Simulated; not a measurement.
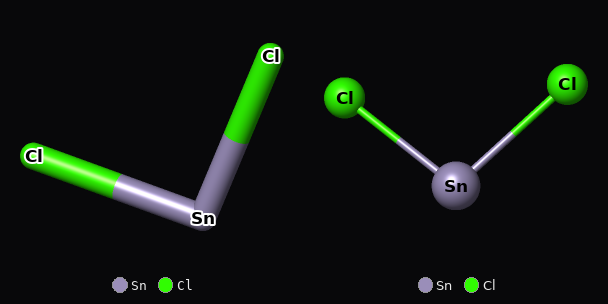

Both panels show the same species.

Question: What is the molecular formula?

Answer: SnCl2, 3 atoms: 1 tin and 2 chlorine.

Question: What is the point group of this geometry?

Answer: C2v.

More results for the same structure follow; atom numbers are the same in all pictures, views and colours differ. Computed geometry: PBE0-D4/def2-TZVP optimisation.

## Electronic properties

Method: RKS PBE0-D4/def2-TZVPP, core potentials on Sn.

Question: Estimate the HOMO–LUMO gap.

Answer: 4.91 eV.

Question: Estimate the HOMO energy (Kohn–Sham orbital).

Answer: −8.03 eV.

## Vibrations

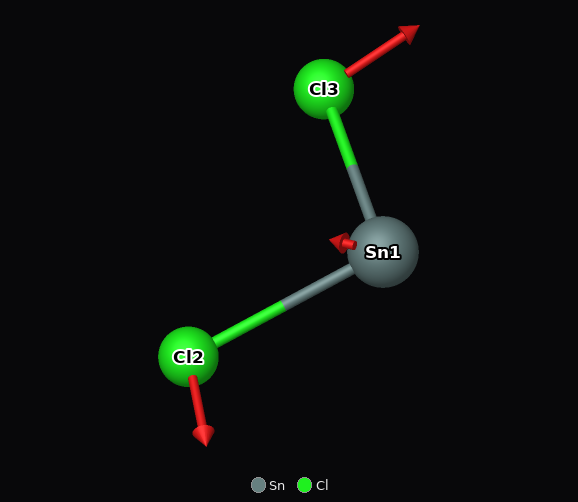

The arrows show one normal mode. Harmonic vibrations computed with RKS PBE0-D4/def2-TZVP, core potentials on Sn at a stationary point of the same level.

Question: Describe the motion.

Answer: Mostly Cl–Sn–Cl bending.

Question: Estimate its harmonic wavenumber.

Answer: 121 cm⁻¹; it is mode 1 of 3 counted from the lowest.

## Dipole moment

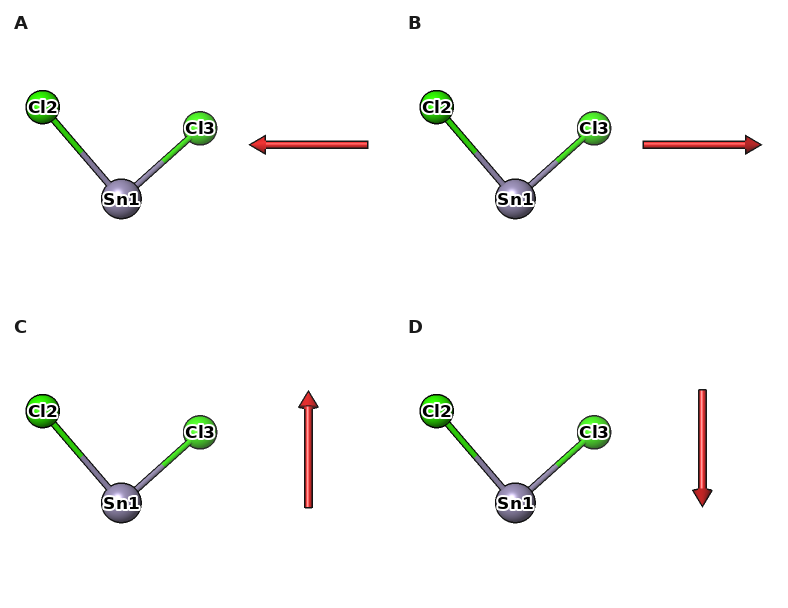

The same molecule four times, each with an arrow. Level of theory: RKS PBE0-D4/def2-TZVP, core potentials on Sn.

Question: Which arrow points along the dipole moment, from the negative to the positive end?

Answer: D. The dipole moment is 3.25 D; it points from the side of Cl2, Cl3 to the side of Sn1 (the outermost atoms at the two ends).

## Charges

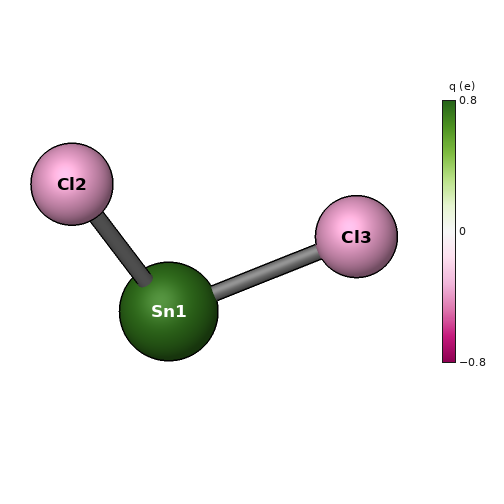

Atoms are coloured by their Mulliken charges. Level of theory: RKS PBE0-D4/def2-TZVP, core potentials on Sn.

List the Mulliken charges.

```json
{"atom": "Sn1", "value (e)": "0.76"}
{"atom": "Cl2", "value (e)": "−0.38"}
{"atom": "Cl3", "value (e)": "−0.38"}
```

Mulliken values depend strongly on the basis set and can even reverse the polarity of a bond.

Wall-clock times with 3 atoms in the input: PBE0-D4/def2-TZVPP, 1.2 s; PBE0-D4/def2-TZVP relaxation, 6 s; PBE0-D4/def2-TZVP vibrational analysis, 8 s. They ran on 4 threads (processor not recorded). The times give a sense of scale, and aren't a controlled comparison. The program was a development build.
